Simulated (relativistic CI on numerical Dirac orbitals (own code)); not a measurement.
Relativistic CI calculation for Db⁵⁰⁺

System: Db⁵⁰⁺.
Method: Dirac-Coulomb-Breit CI, KLI orbitals optimised for each configuration, model QED (radiative potential, 1s self-energy scaled to tabulated hydrogen-like ionisation energies) (relativistic CI on numerical Dirac orbitals, in-house).

## The input
```
atom Db  Z=105  charge=50  electrons=55
nucleus A=268  rms_radius_fm=5.9599
hamiltonian dirac-coulomb  breit=on  qed=on  c_scale=1
orbitals kli  potential=per-configuration
slater_scale 1
correlation none
mixing on
configurations
  [Kr] 4d10 4f9
  [Kr] 4d9 4f10
  [Kr] 4d8 4f11
  [Kr] 4d10 4f8 5s
  [Ar] 3d10 4s2 4p5 4d10 4f10
  [Kr] 4d10 4f7 5s2
  [Kr] 4d10 4f8 5p
  [Kr] 4d10 4f8 5d
  [Ar] 3d10 4s 4p6 4d10 4f10
  [Ar] 3d10 4p6 4d10 4f11
  [Ar] 3d10 4s 4p5 4d10 4f11
  [Ar] 3d10 4p6 4d10 4f9 5s2
end
```

Hardware: 1 CPU thread, shared host.

The program writes its results to a structured record and prints no log; tables and figures of this report are taken from that record.

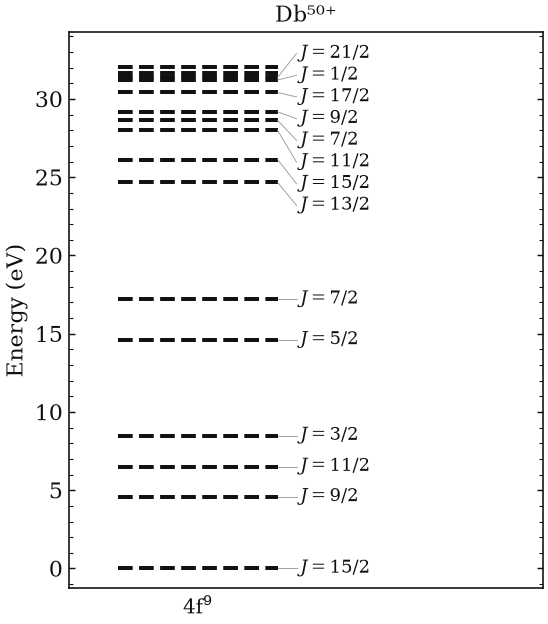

Level diagram of Db⁵⁰⁺. The lowest level is 4f⁹ [(4f₇/₂)³] J = 15/2. The first excited level, 4f⁹ [(4f₇/₂)³] J = 9/2, lies at 4.57 eV. All levels drawn have odd parity, so no electric dipole line joins them. The levels are close to jj coupling (mean leading weight 40 % in LS and 95 % in jj).

| Configuration | Level | E (eV) |
| --- | --- | --- |
| 4f⁹ | [(4f₇/₂)³] J = 15/2 | 0 |
| 4f⁹ | [(4f₇/₂)³] J = 9/2 | 4.574 |
| 4f⁹ | [(4f₇/₂)³] J = 11/2 | 6.509 |
| 4f⁹ | [(4f₇/₂)³] J = 3/2 | 8.487 |
| 4f⁹ | [(4f₇/₂)³] J = 5/2 | 14.60 |
| 4f⁹ | [(4f₇/₂)³] J = 7/2 | 17.20 |
| 4f⁹ | [(4f₅/₂)⁵ (4f₇/₂)⁴] J = 13/2 | 24.67 |
| 4f⁹ | [(4f₅/₂)⁵ (4f₇/₂)⁴] J = 15/2 | 26.13 |
| 4f⁹ | [(4f₅/₂)⁵ (4f₇/₂)⁴] J = 11/2 | 27.99 |
| 4f⁹ | [(4f₅/₂)⁵ (4f₇/₂)⁴] J = 7/2 | 28.64 |
| 4f⁹ | [(4f₅/₂)⁵ (4f₇/₂)⁴] J = 9/2 | 29.17 |
| 4f⁹ | [(4f₅/₂)⁵ (4f₇/₂)⁴] J = 17/2 | 30.42 |
| 4f⁹ | [(4f₅/₂)⁵ (4f₇/₂)⁴] J = 1/2 | 31.21 |
| 4f⁹ | [(4f₅/₂)⁵ (4f₇/₂)⁴] J = 21/2 | 31.38 |
| 4f⁹ | [(4f₅/₂)⁵ (4f₇/₂)⁴] J = 19/2 | 31.65 |
| 4f⁹ | [(4f₅/₂)⁵ (4f₇/₂)⁴] J = 5/2 | 32.01 |

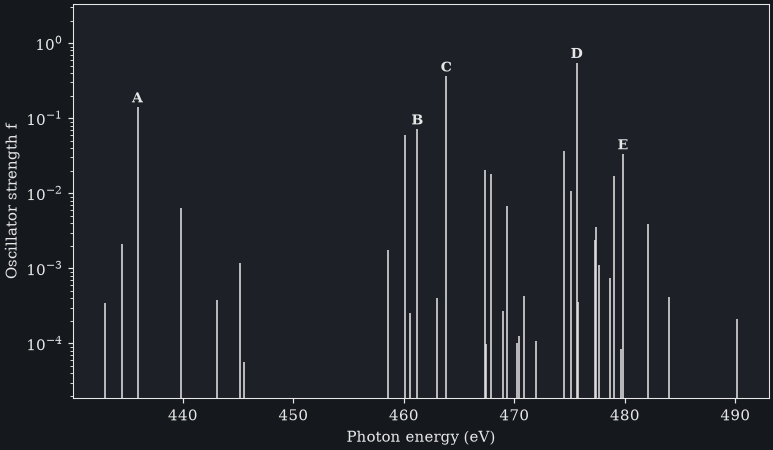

Absorption lines from the lowest level (oscillator strengths f) for Db LI (Db⁵⁰⁺). A: 4d⁹ 4f¹⁰ [(4d₅/₂)⁵ (4f₇/₂)⁴] J = 17/2 ← 4d¹⁰ 4f⁹ [(4f₇/₂)³] J = 15/2, 435.9 eV, f = 0.14; B: 4d⁹ 4f¹⁰ [(4d₅/₂)⁵ (4f₅/₂)⁵ (4f₇/₂)⁵] J = 15/2 ← 4d¹⁰ 4f⁹ [(4f₇/₂)³] J = 15/2, 461.2 eV, f = 0.072; C: 4d⁹ 4f¹⁰ [(4d₅/₂)⁵ (4f₇/₂)⁴] J = 15/2 ← 4d¹⁰ 4f⁹ [(4f₇/₂)³] J = 15/2, 463.8 eV, f = 0.36; D: 4d⁹ 4f¹⁰ [(4d₅/₂)⁵ (4f₇/₂)⁴] J = 13/2 ← 4d¹⁰ 4f⁹ [(4f₇/₂)³] J = 15/2, 475.6 eV, f = 0.55; E: 4d⁹ 4f¹⁰ [(4d₅/₂)⁵ (4f₅/₂)⁵ (4f₇/₂)⁵] J = 13/2 ← 4d¹⁰ 4f⁹ [(4f₇/₂)³] J = 15/2, 479.8 eV, f = 0.034. The strongest, D, lies in the soft X-ray region.

## Key numbers

| quantity | value |
| --- | --- |
| outcome | converged |
| lowest level | 4d¹⁰ 4f⁹ [(4f₇/₂)³] J = 15/2 |
| first excited level | 4d¹⁰ 4f⁹ [(4f₇/₂)³] J = 9/2, 36,896 cm⁻¹ |
| ionisation energy | 2770.869 eV |
| levels computed | 9660 |
| SCF iterations | 89 |
| wall time | 21 s |

## Remarks

To bear in mind: only a limited list of configurations is included, so lower levels can be missing; first configuration taken from a lighter isoelectronic ion; only lines among the lowest 400 of 9660 levels are drawn, so those from 4d⁹ 4f¹⁰ and 4d¹⁰ 4f⁸ 5s are incomplete.
